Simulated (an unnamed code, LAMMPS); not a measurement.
# An extra electron or hole in amorphous ZrO2 (84 atoms), part 3 of 5

Aim: add and remove one electron in amorphous ZrO2 (84 atoms), with atoms held and relaxed, and read trapping energy and localisation.

unnamed code; Kohn-Sham DFT, PBE, PAW (set soft_2), plane waves.

The cell: 28 Zr and 56 O. The quench rate of 50 K/ps is orders of magnitude faster than experiment. The starting topology of bonds comes from the classical model. The Brillouin zone is sampled at Γ only, in a cell whose shortest periodic width is 10 Å.

So far. Step 3 (Relaxation): The relaxation converged after 8 steps, 1.82 eV below its start, with a largest force component of 0.038 eV/Å. Step 5 (An extra electron, atoms held): An extra electron, atoms held: the energy stands 12.4 eV above that of the reference, with a moment of 1.00 μB.

## (6) An extra electron, atoms relaxed

The atoms now respond to the charge; the energy gained comes from screening by the atoms, from trapping if the charge localises, and from any strain left in the reference.

input.yaml reads:

```yaml
crystal:
  lattice:
    - [10.3283, 0.0, 0.0]
    - [0.0, 10.3283, 0.0]
    - [0.0, 0.0, 10.3283]
  atoms:
    [... the 84 atom lines of step 4 ...]
total_charge: -1
kpoints:
  mp_grid: { grid: [1, 1, 1] }
hamiltonian:
  xc: pbe
scf:
  occupations: { method: fermi_dirac, width: 0.01 }
  lower_state_search: "off"
output:
  forces: true
magnetization:
  spin_polarized: true
  initial_magnetization: 1
relax:
  f_tol: 0.05
  max_steps: 90
```

On the command line:

```console
> dft run input.yaml --threads 4 --pin off --max-ram 8192MiB --backend cpu --events-out ev --progress --plain --runs-dir out
```

Numbers of over 12 decimals in the logs are rounded to 6 here.

The program printed:

```text
[...]
Crystal: 84 atoms, lattice volume = 1101.759 Å³
Basis set: ecut = 420 eV, 21559 PW (Γ), exchange–correlation on 144×144×144 points (8 copies of the dense FFT grid, shifted against one another)
Bands: 421, of which v1, the nominal top of the filled ones, is band 337 counted from 1 (336 counted from 0)
Symmetry: 1 space group operations
[...]
k-points: 1
[...]
Starting moments: Σ|m| = 1 μB on 84 of 84 sites
[...]
SCF iter   1: F=—  HF=-149051.874284 eV  |F-HF|=—  |Δ(HF+E_count)|=         —  Δρ=2.65e-2 (↑2.59e-2 ↓2.65e-2)  dr2=3.45e1  dr2_m=2.49e-2  M=1.000 μB ∫|m|=1.027 μB  β_m=1.00  ethr=3.10e-3  ⟨swp⟩=4.0  Hψ=3002  notcnv=0  defer=42
[...]
SCF iter   2: F=—  HF=-149048.707412 eV  |F-HF|=—  |Δ(HF+E_count)|=         —  Δρ=1.92e-2 (↑1.91e-2 ↓1.92e-2)  dr2=1.74e1  dr2_m=2.21e-3  M=0.967 μB ∫|m|=1.033 μB  β_m=0.30  ethr=3.10e-3  ⟨swp⟩=2.0  Hψ=995  notcnv=0  defer=142
[...]
SCF iter   7: F=—  HF=-149046.711549 eV  |F-HF|=—  |Δ(HF+E_count)|=   5.69e-2  Δρ=7.25e-4 (↑7.07e-4 ↓7.25e-4)  dr2=1.58e-2  dr2_m=1.55e-3  M=0.995 μB ∫|m|=1.084 μB  β_m=0.30  ethr=1.34e-5  ⟨swp⟩=4.0  Hψ=1114  notcnv=0  defer=135
[...]
SCF iter   9: F=—  HF=-149046.731105 eV  |F-HF|=—  |Δ(HF+E_count)|=   9.92e-3  Δρ=3.90e-4 (↑3.90e-4 ↓2.99e-4)  dr2=5.87e-3  dr2_m=4.77e-4  M=0.998 μB ∫|m|=1.105 μB  β_m=0.82  ethr=1.90e-6  ⟨swp⟩=3.0  Hψ=1298  notcnv=0  defer=135
[...]
SCF iter  13: F=—  HF=-149046.738246 eV  |F-HF|=—  |Δ(HF+E_count)|=   2.34e-6  Δρ=3.94e-5 (↑3.94e-5 ↓1.67e-5)  dr2=7.73e-5  dr2_m=3.28e-6  M=0.997 μB ∫|m|=1.120 μB  β_m=0.79  ethr=4.38e-8  ⟨swp⟩=2.0  Hψ=1036  notcnv=0  defer=135
SCF iter  14: F=-149046.738243 eV  HF=-149046.738245 eV  |F-HF|=2.17e-6  |Δ(HF+E_count)|=   1.15e-6  Δρ=9.51e-6 (↑9.51e-6 ↓4.95e-6)  dr2=5.17e-6  dr2_m=1.72e-7  M=0.997 μB ∫|m|=1.119 μB  ethr=9.29e-9  ⟨swp⟩=3.0  Hψ=1577  notcnv=0
SCF 1 converged in 14 iterations: F = -149046.738243 eV  dr2 = 5.17e-6
[...]
relax step   1: F+E_penalty+E_count = -149046.73824288 eV  Δ(F+E_penalty+E_count) = +0.000e0 eV  max|allowed force component| = 4.623e-1 eV/Å  Δτ_max = 0.0000 Å  (14 SCF iters, dr2 threshold 6.25e-5 eV, accepted)
[... from here on, the SCF cycles and remarks between the steps are left out ...]
relax step   2: F+E_penalty+E_count = -149046.84391483 eV  Δ(F+E_penalty+E_count) = -1.057e-1 eV  max|allowed force component| = 5.170e-1 eV/Å  Δτ_max = 0.0744 Å  (8 SCF iters, dr2 threshold 1.34e-5 eV, accepted)
relax step   3: F+E_penalty+E_count = -149046.94666055 eV  Δ(F+E_penalty+E_count) = -1.027e-1 eV  max|allowed force component| = 4.057e-1 eV/Å  Δτ_max = 0.1161 Å  (7 SCF iters, dr2 threshold 1.67e-5 eV, accepted)
relax step   4: F+E_penalty+E_count = -149046.84533818 eV  Δ(F+E_penalty+E_count) = +1.013e-1 eV  max|allowed force component| = 6.795e-1 eV/Å  Δτ_max = 0.2000 Å  (7 SCF iters, dr2 threshold 1.00e-4 eV, rejected (line search))
relax step   5: F+E_penalty+E_count = -149047.07927787 eV  Δ(F+E_penalty+E_count) = -1.326e-1 eV  max|allowed force component| = 2.419e-1 eV/Å  Δτ_max = 0.0854 Å  (10 SCF iters, accepted)
relax step   6: F+E_penalty+E_count = -149047.03929225 eV  Δ(F+E_penalty+E_count) = +3.999e-2 eV  max|allowed force component| = 3.003e-1 eV/Å  Δτ_max = 0.1000 Å  (7 SCF iters, dr2 threshold 2.08e-5 eV, rejected (line search))
relax step   7: F+E_penalty+E_count = -149047.09072219 eV  Δ(F+E_penalty+E_count) = -1.144e-2 eV  max|allowed force component| = 5.974e-2 eV/Å  Δτ_max = 0.0322 Å  (10 SCF iters, accepted)
relax step   8: F+E_penalty+E_count = -149047.08408050 eV  Δ(F+E_penalty+E_count) = +6.642e-3 eV  max|allowed force component| = 1.035e-1 eV/Å  Δτ_max = 0.0500 Å  (9 SCF iters, rejected (line search))
relax step   9: F+E_penalty+E_count = -149047.09317609 eV  Δ(F+E_penalty+E_count) = -2.454e-3 eV  max|allowed force component| = 2.458e-2 eV/Å  Δτ_max = 0.0144 Å  (8 SCF iters, accepted)
SCF converged after 8 iterations
Magnetization: 1.0000 μB (337.0000 up, 336.0000 down)
Absolute magnetization: 1.0756 μB (∫|ρ↑−ρ↓|, with the PAW one-centre terms)
[...]
Per-site moments (μB) at R_I (Å): [(0.059083, 0.834157), (0.00476479, 0.866902), (0.00148942, 0.843232), (0.00229601, 0.812636), (0.000107192, 0.850299), [...]
Free energy (F): -149047.093176 eV
[...]
Internal energy: -149047.093176 eV  (E = F + TS)
E sigma→0 (E₀):  -149047.093176 eV
Fermi energy:    12.039462 eV
[...]
Σ components = -149047.093176   (vs F -149047.093176, Δ=0.00e0)
--- Forces (eV/Å), atoms counted from 1 ---
  atom   1  Zr     0.00693580     0.00143484     0.00668808
  atom   2  Zr     0.00368814    -0.02149542     0.00740973
  atom   3  Zr     0.00531368     0.00058890    -0.00367266
  atom   4  Zr    -0.00437081     0.00414400    -0.00354472
[...]
atom  84  O      0.00000271     0.00228228    -0.00484324
  max |Σ_I F_I| component: 1.37e-4 eV/Å
--- Relaxed structure (9 steps of the walk, 6 accepted, 0 SCFs on fresh bases) ---
  F+E_penalty+E_count = -149047.09317609 eV   max|allowed force component| = 2.458e-2 eV/Å
  atoms:
    - { symbol: Zr, position: [0.815750, 0.621000, 0.732661] }
    - { symbol: Zr, position: [0.801600, 0.292667, 0.741306] }
    - { symbol: Zr, position: [0.402294, 0.148769, 0.767121] }
    - { symbol: Zr, position: [0.235991, 0.706174, 0.909530] }
[...]
- { symbol: O, position: [0.502825, 0.353413, 0.113827] }
```

The job ended after 1.9 min (4 threads of Intel Xeon 6975P-C (Granite Rapids), shared host; peak memory 2.6 GiB; 7.2 min of CPU time).

The relaxation converged after 9 steps, 0.355 eV below its start, with a largest force component of 0.025 eV/Å.

An extra electron, atoms relaxed: the energy stands 12.1 eV above that of the reference, with a moment of 1.00 μB.

## (7) An extra electron, levels at the relaxed geometry

A single point at the new geometry gives levels and spin density.

input.yaml reads:

```yaml
crystal:
  lattice:
    - [10.3283, 0.0, 0.0]
    - [0.0, 10.3283, 0.0]
    - [0.0, 0.0, 10.3283]
  atoms:
    - { symbol: Zr, position: [0.81575, 0.621, 0.73266] }
    - { symbol: Zr, position: [0.8016, 0.29267, 0.74131] }
    - { symbol: Zr, position: [0.40229, 0.14877, 0.76712] }
    - { symbol: Zr, position: [0.23599, 0.70617, 0.90953] }
    - { symbol: Zr, position: [0.01042, 0.47911, 0.1439] }
    - { symbol: Zr, position: [0.48648, 0.1635, 0.14105] }
    [... 72 atom lines left out ...]
    - { symbol: O, position: [0.85802, 0.56879, 0.24853] }
    - { symbol: O, position: [0.73067, 0.30158, 0.26687] }
    - { symbol: O, position: [0.39387, 0.11005, 0.55996] }
    - { symbol: O, position: [0.74502, 0.30172, 0.54056] }
    - { symbol: O, position: [0.02562, 0.1327, 0.03527] }
    - { symbol: O, position: [0.50283, 0.35341, 0.11383] }
total_charge: -1
kpoints:
  mp_grid: { grid: [1, 1, 1] }
hamiltonian:
  xc: pbe
scf:
  occupations: { method: fermi_dirac, width: 0.01 }
  lower_state_search: "off"
output:
  forces: true
  stress: true
  populations: true
  dos:
    method: { smearing: { sigma: 0.08 } }
    de: 0.1
    projected: { site_lists: { O: [O], Zr: [Zr] } }
  eigenvalues: true
  write_density: true
  write_potential: true
  volumetric_format: npy
magnetization:
  spin_polarized: true
  initial_magnetization: 1
```

The program printed:

```text
[...]
Crystal: 84 atoms, lattice volume = 1101.759 Å³
Basis set: ecut = 420 eV, 21559 PW (Γ), exchange–correlation on 144×144×144 points (8 copies of the dense FFT grid, shifted against one another)
Bands: 421, of which v1, the nominal top of the filled ones, is band 337 counted from 1 (336 counted from 0)
Symmetry: 1 space group operations
[...]
k-points: 1
[...]
Starting moments: Σ|m| = 1 μB on 84 of 84 sites
[...]
SCF iter   1: F=—  HF=-149051.913802 eV  |F-HF|=—  |Δ(HF+E_count)|=         —  Δρ=2.65e-2 (↑2.62e-2 ↓2.65e-2)  dr2=3.32e1  dr2_m=7.60e-2  M=1.000 μB ∫|m|=1.057 μB  β_m=1.00  ethr=3.10e-3  ⟨swp⟩=4.0  Hψ=3000  notcnv=0  defer=43
[...]
SCF iter  15: F=-149047.093169 eV  HF=-149047.093169 eV  |F-HF|=3.03e-8  |Δ(HF+E_count)|=   2.18e-7  Δρ=9.04e-7 (↑9.04e-7 ↓8.97e-7)  dr2=5.88e-8  dr2_m=2.93e-10  M=1.000 μB ∫|m|=1.068 μB  ethr=1.49e-11  ⟨swp⟩=17.0  Hψ=5928  notcnv=0
SCF 1 converged in 15 iterations: F = -149047.093169 eV  dr2 = 5.88e-8
[...]
SCF converged after 15 iterations
Magnetization: 1.0000 μB (337.0000 up, 336.0000 down)
Absolute magnetization: 1.0756 μB (∫|ρ↑−ρ↓|, with the PAW one-centre terms)
[...]
Per-site moments (μB) at R_I (Å): [(0.059090, 0.834144), (0.00476469, 0.866908), (0.00149, 0.843230), (0.00229544, 0.812630), (0.000107208, 0.850329), [...]
Free energy (F): -149047.093169 eV
[...]
Internal energy: -149047.093169 eV  (E = F + TS)
E sigma→0 (E₀):  -149047.093169 eV
Fermi energy:    12.039325 eV
[...]
--- Forces (eV/Å), atoms counted from 1 ---
  atom   1  Zr     0.00672062     0.00136572     0.00660059
  atom   2  Zr     0.00318823    -0.02246266     0.00698915
  atom   3  Zr     0.00676525     0.00034727    -0.00360037
  atom   4  Zr    -0.00439521     0.00539614    -0.00214548
  atom   5  Zr    -0.00153740    -0.00519396    -0.00130097
  atom   6  Zr    -0.00906280     0.00588667     0.00490212
  atom   7  Zr     0.01297180    -0.00560818    -0.00408077
  atom   8  Zr    -0.01233630    -0.00348791    -0.00318252
  atom   9  Zr    -0.00824626    -0.00492742    -0.01262233
  atom  10  Zr     0.00824728     0.00205222     0.01137194
  atom  11  Zr    -0.01297057     0.00091909     0.00544164
  atom  12  Zr     0.00265649     0.00021877     0.01743945
  atom  13  Zr     0.00012464    -0.01215274     0.00853925
  atom  14  Zr    -0.01327462     0.00119423    -0.00387425
[...]
atom  83  O     -0.00160015    -0.00170004    -0.00534118
  atom  84  O     -0.00082927     0.00254201    -0.00511099
  max |Σ_I F_I| component: 7.59e-5 eV/Å
--- Stress (GPa, compression-positive) ---
       -5.400788      -0.938937       0.594681
       -0.938937      -2.684584      -0.227008
        0.594681      -0.227008      -1.467714
  P = ⅓ Tr σ = -3.1844 GPa (-31.844 kbar)
--- Band table (eV) ---
[...]
--- Löwdin populations: 84 sites ---
  site symbol       q [e]    m [muB]
     0     Zr     10.6067     0.1996
     1     Zr     10.5471     0.0102
     2     Zr     10.5777     0.0089
[...]
83      O      6.6813     0.0006
  spilling = 0.004410 (of n_electrons = 673.000000)
```

Elapsed: 27 s, on 4 threads; peak memory 2.7 GiB; 1.7 min of CPU time.

An extra electron, levels at the relaxed geometry: the energy stands 12.1 eV above that of the reference, with a moment of 1.00 μB.

The surroundings of Zr21, which holds the most spin, nearest first, numbered as they follow in the input and with coordinates relative to it.

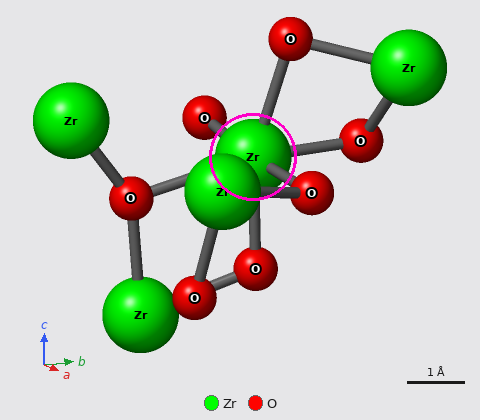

The atoms of the table, within 3.6 Å (arrows a, b, c point along x, y, z); some may hide others; the central atom is ringed.

```csv
atom,x,y,z,distance (Å),Löwdin charge (e),moment (μB)
Zr21,0.00,0.00,0.00,0.00,1.28,0.12
O48,0.02,2.05,0.15,2.05,-0.63,0.01
O71,-0.21,0.13,-2.05,2.07,-0.67,0.01
O38,-2.08,-0.08,0.34,2.11,-0.66,0.00
O75,2.15,0.24,-0.28,2.18,-0.70,0.00
O61,-0.44,-2.14,-0.67,2.28,-0.63,0.02
O65,0.55,0.49,2.18,2.30,-0.68,0.00
Zr27,1.45,2.37,1.69,3.25,1.43,0.01
Zr13,-0.62,-1.89,-2.80,3.44,1.48,0.01
Zr1,2.98,-1.79,0.04,3.48,1.39,0.06
Zr8,-0.24,-3.37,0.86,3.48,1.39,0.06
O70,2.29,-2.05,-1.97,3.65,-0.68,0.00
```

The distance from Zr21 to O61 changes most, from 2.22 Å in the neutral cell to 2.28 Å.

The levels nearest the highest filled one (over half full), pooled over k-points and spins:

```csv
level less the highest filled one (eV),occupation
-2.97,1
-2.91,1
-2.91,1
0,1
0.717,0
0.827,0
0.838,0
0.861,0
```

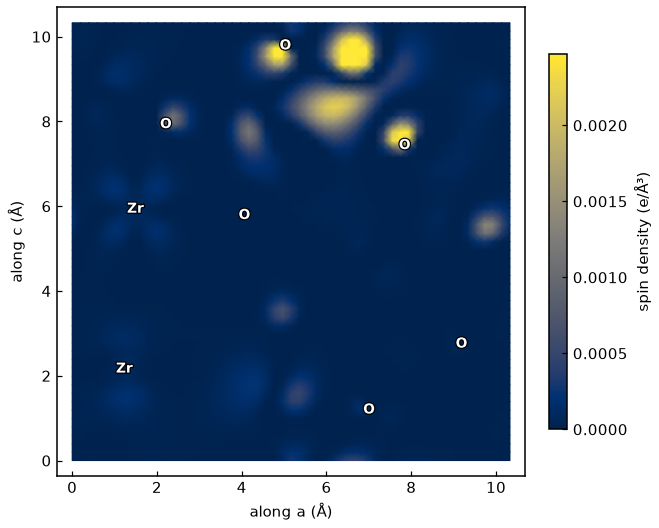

Spin density in the ac plane at fractional y = 0.094, with atoms of Zr and O within 0.2 Å of it.

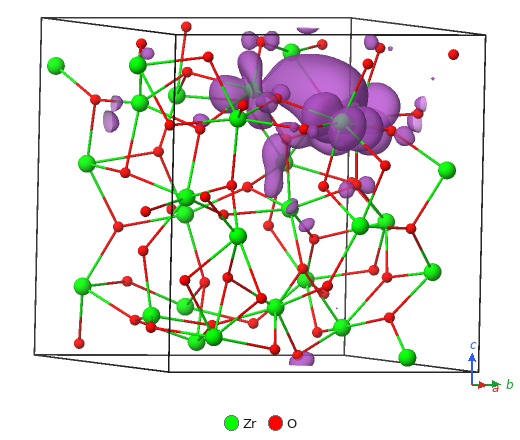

Surface of spin density = 0.009 e/Å³, which holds about 70 % of the integral of its size. Bonds to atoms that aren't drawn are left out.

## (8) Neutral at the geometry of the electron

The neutral cell at the new geometry gives the energy of that geometry without the charge.

input.yaml reads:

```yaml
crystal:
  lattice:
    - [10.3283, 0.0, 0.0]
    - [0.0, 10.3283, 0.0]
    - [0.0, 0.0, 10.3283]
  atoms:
    [... the 84 atom lines of step 7 ...]
kpoints:
  mp_grid: { grid: [1, 1, 1] }
hamiltonian:
  xc: pbe
scf:
  occupations: { method: fixed }
output:
  forces: true
  stress: true
  populations: true
  dos:
    method: { smearing: { sigma: 0.08 } }
    de: 0.1
    projected: { site_lists: { O: [O], Zr: [Zr] } }
  eigenvalues: true
```

The program printed:

```text
[...]
Crystal: 84 atoms, lattice volume = 1101.759 Å³
Basis set: ecut = 420 eV, 21559 PW (Γ), exchange–correlation on 144×144×144 points (8 copies of the dense FFT grid, shifted against one another)
Bands: 420, of which v1, the nominal top of the filled ones, is band 336 counted from 1 (335 counted from 0)
Symmetry: 1 space group operations
[...]
k-points: 1
[...]
SCF iter   1: F=—  HF=-149058.565574 eV  |F-HF|=—  |Δ(HF+E_count)|=         —  Δρ=4.19e-3  dr2=1.79e-1  ethr=1.77e-3  ⟨swp⟩=4.0  Hψ=1353  notcnv=0  defer=80
[...]
SCF iter   8: F=—  HF=-149058.555576 eV  |F-HF|=—  |Δ(HF+E_count)|=   4.33e-6  Δρ=1.48e-5  dr2=2.22e-6  ethr=9.06e-10  ⟨swp⟩=2.0  Hψ=648  notcnv=0  defer=82
SCF iter   9: F=-149058.555576 eV  HF=-149058.555576 eV  |F-HF|=1.02e-7  |Δ(HF+E_count)|=   1.92e-7  Δρ=2.79e-6  dr2=9.45e-8  ethr=1.49e-11  ⟨swp⟩=12.0  Hψ=2434  notcnv=0
SCF 1 converged in 9 iterations: F = -149058.555576 eV  dr2 = 9.45e-8
[...]
SCF converged after 9 iterations
Free energy (F): -149058.555576 eV
[...]
Internal energy: -149058.555576 eV  (E = F + TS)
E sigma→0 (E₀):  -149058.555576 eV
Fermi energy:    8.776186 eV
[...]
Σ components = -149058.555576   (vs F -149058.555576, Δ=0.00e0)
--- Forces (eV/Å), atoms counted from 1 ---
  atom   1  Zr     1.67898501    -0.46989960    -0.51350314
  atom   2  Zr     0.29961805    -0.48284365    -0.03376835
  atom   3  Zr    -0.48184910     0.10102491     0.06285180
  atom   4  Zr    -0.53486342     0.09609723     0.35178822
[...]
atom  84  O      0.00538488     0.09080897    -0.09117178
  max |Σ_I F_I| component: 1.13e-4 eV/Å
--- Stress (GPa, compression-positive) ---
       -5.033939      -1.099180       0.447632
       -1.099180      -2.190268      -0.597288
        0.447632      -0.597288      -1.489332
  P = ⅓ Tr σ = -2.9045 GPa (-29.045 kbar)
--- Band table (eV) ---
[...]
--- Löwdin populations: 84 sites ---
  site symbol       q [e]
     0     Zr     10.5357
     1     Zr     10.5299
     2     Zr     10.5572
[...]
83      O      6.6791
  spilling = 0.004354 (of n_electrons = 672.000000)
```

It took 12 s on 4 threads; peak memory 1.6 GiB.

Neutral at the geometry of the electron: the energy stands 0.627 eV above that of the reference.

(Part 3 of 5 ends here.)

[Logs are printed without paths, hosts, clocks, repeated set-up lines and the standing remarks that a program may print on its own settings, such as how far it seeks lower states.]

[Hosts, paths, dates, database ids (printed as entryN), source tags and the programs' standing remarks are cut or masked in the printed files.]
